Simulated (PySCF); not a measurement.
# Excited-state calculation of C₂H₃FO₃S

- system: C₂H₃FO₃S
- method: TDA PBE0/def2-SVPD, vertical, IEF-PCM methanol (non-equilibrium linear response), core orbitals frozen in the response (PySCF 2.14.0)

The geometry comes from this level: GFN2-xTB. It belongs to a series of runs on one base structure; here: solvent methanol; PBE0/def2-SVPD; 25 states, TDA; aux def2-qzvpp-jkfit.

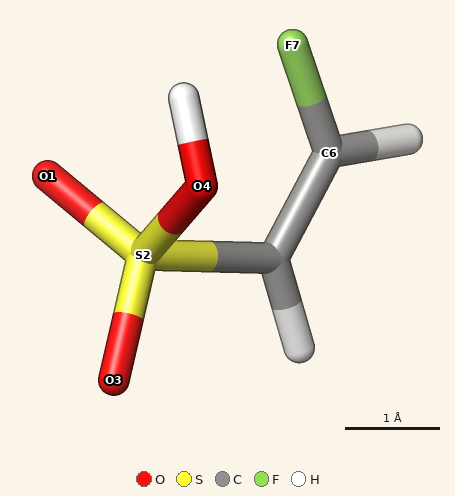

Fig. 1: The structure as given in the input (stick view, seen at a tilt; atoms are numbered from 1 in the order of the input). Bond lengths as drawn: C–C 1.31 Å, C–F 1.33 Å, C–H 1.07 to 1.08 Å, C–S 1.79 Å, H–O 0.96 Å and O–S 1.42 to 1.60 Å.

### Input
```
{"job": {"kind": "uv", "xc": "PBE0", "basis": "def2-SVPD", "solvent": "methanol", "nstates": 25, "ntriplets": 2, "tda": true, "scf": {"aux": "def2-qzvpp-jkfit"}}, "charge": 0, "multiplicity": 1}
O     -1.459266    -0.549509    -1.192141
S     -0.919780    -0.718619     0.118278
O     -1.187656    -1.906523     0.848702
O     -1.363017     0.532919     1.009799
C      0.859224    -0.495418     0.049044
C      1.338833     0.644707    -0.392825
F      0.523062     1.641416    -0.743460
H     -1.628287     1.260480     0.442455
H      1.465927    -1.324200     0.351683
H      2.379843     0.919399    -0.514063
```

The first line tells a small driver script what to run in PySCF; the rest is the geometry in Å.

Run as:
```bash
OMP_NUM_THREADS=1 python <driver script> task.json out
```

### What the program printed
```
final grid: 95512 points
cycle   1  E = -800.4316582387  dE =  1.898e+00  |g| = 1.167e+00  |ddm| = 4.715e+00
cycle   2  E = -800.0052218721  dE =  4.264e-01  |g| = 1.913e+00  |ddm| = 3.074e+00
cycle   3  E = -800.6761595892  dE = -6.709e-01  |g| = 1.751e-01  |ddm| = 2.029e+00
cycle   4  E = -800.6813165319  dE = -5.157e-03  |g| = 8.077e-02  |ddm| = 2.569e-01
cycle   5  E = -800.6826013567  dE = -1.285e-03  |g| = 1.376e-02  |ddm| = 8.294e-02
cycle   6  E = -800.6826438318  dE = -4.248e-05  |g| = 3.206e-03  |ddm| = 2.247e-02
cycle   7  E = -800.6826458683  dE = -2.037e-06  |g| = 1.136e-03  |ddm| = 5.052e-03
cycle   8  E = -800.6826461215  dE = -2.532e-07  |g| = 3.854e-04  |ddm| = 1.545e-03
cycle   9  E = -800.6826461502  dE = -2.869e-08  |g| = 1.298e-04  |ddm| = 5.432e-04
cycle  10  E = -800.6826461533  dE = -3.039e-09  |g| = 4.043e-05  |ddm| = 1.546e-04
cycle  11  E = -800.6826461536  dE = -2.958e-10  |g| = 1.358e-05  |ddm| = 5.305e-05
converged SCF energy = -800.6826461536

Static polarisability (au): isotropic 70.983, principal 59.039 67.898 86.012

Singlet excitations
state   eV       nm        f      main configurations
  1   7.1700    172.9   0.19334   H->L 0.49, H-2->L 0.42
  2   7.1938    172.3   0.03678   H-1->L 0.69, H-2->L 0.16
  3   7.4391    166.7   0.11246   H-2->L 0.34, H-1->L 0.27, H->L 0.26
  4   7.6143    162.8   0.01308   H->L+1 0.58, H->L+2 0.36
  5   7.8915    157.1   0.03725   H-3->L 0.78, H->L+2 0.10
  6   7.9891    155.2   0.02878   H->L+2 0.40, H->L+1 0.36, H-3->L 0.10
  7   8.4135    147.4   0.03587   H-4->L 0.87
  8   8.5840    144.4   0.01238   H->L+4 0.52, H->L+3 0.21, H->L+5 0.15
  9   8.6626    143.1   0.01541   H-1->L+1 0.87
 10   8.8059    140.8   0.02490   H->L+3 0.67
 11   8.8639    139.9   0.00743   H-6->L 0.67, H-5->L 0.20
 12   8.9881    137.9   0.00176   H-5->L 0.34, H-2->L+1 0.33, H-6->L 0.19
 13   9.0485    137.0   0.03728   H-2->L+1 0.37, H-5->L 0.30
 14   9.0982    136.3   0.07124   H->L+5 0.48, H-2->L+1 0.21, H->L+4 0.14
 15   9.1505    135.5   0.00514   H-1->L+2 0.70
 16   9.3004    133.3   0.05045   H->L+7 0.45, H->L+6 0.31
 17   9.3909    132.0   0.01795   H-3->L+1 0.69
 18   9.5401    130.0   0.23570   H-2->L+2 0.72
 19   9.6058    129.1   0.00817   H->L+6 0.51, H->L+7 0.32
 20   9.6251    128.8   0.00006   H-1->L+4 0.33, H-4->L+1 0.24
 21   9.7250    127.5   0.02751   H-1->L+3 0.83, H-4->L+1 0.09
 22   9.7834    126.7   0.03421   H-3->L+2 0.70, H-4->L+1 0.09
 23   9.8308    126.1   0.09032   H-4->L+1 0.44, H-1->L+4 0.18, H-1->L+5 0.08
 24   9.9227    125.0   0.00998   H->L+9 0.39, H-2->L+4 0.17
 25  10.0027    124.0   0.00859   H-1->L+5 0.43, H-2->L+3 0.19, H->L+9 0.17

Triplet excitations (Tamm-Dancoff, eV): 4.3110 6.7544
```

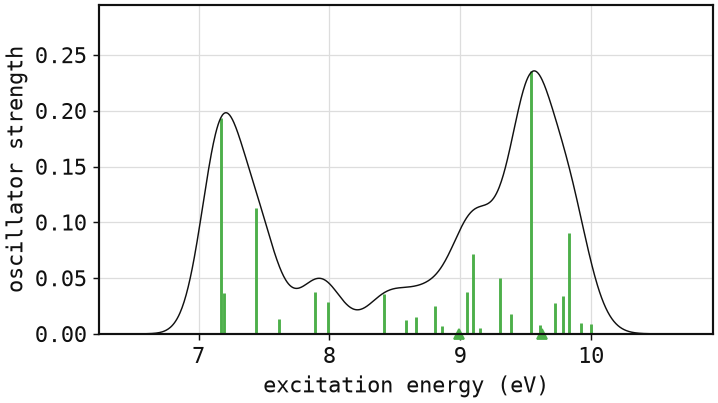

Fig. 2: Computed excitations as sticks (degenerate states added up, dark ones marked on the axis), with a Gaussian envelope of 0.35 eV full width at half maximum, scaled to the tallest. Of the 25 states the lowest lies at 7.17 eV (f = 0.193); the strongest line is at 9.54 eV, or 130 nm (f = 0.236).

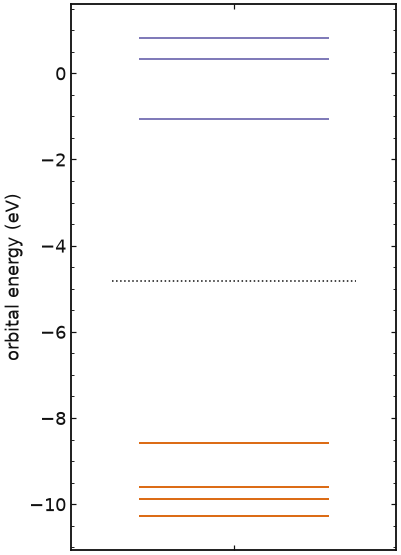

Fig. 3: Orbital energies near the frontier; the dotted line parts filled from empty levels, and levels within 0.02 eV of each other stand side by side. Highest filled −8.58 eV, lowest empty −1.07 eV, 7.51 eV apart.

### Summary

| quantity | value |
| --- | --- |
| outcome | converged |
| total energy | −800.682646 hartree |
| HOMO | −8.58 eV |
| LUMO | −1.07 eV |
| dipole moment | 5.68 D |
| mean polarisability | 70.98 a.u. |
| lowest singlet excitation | 7.17 eV |
| hardware | 1 CPU thread, shared host |
| wall time | 20 s |
| peak memory | 0.8 GiB |

### Remarks

Settings chosen away from the usual ones: solvent methanol; PBE0/def2-SVPD; 25 states, TDA; aux def2-qzvpp-jkfit.

Hardware: one thread of Arm Neoverse V2. The machine was shared with other jobs.
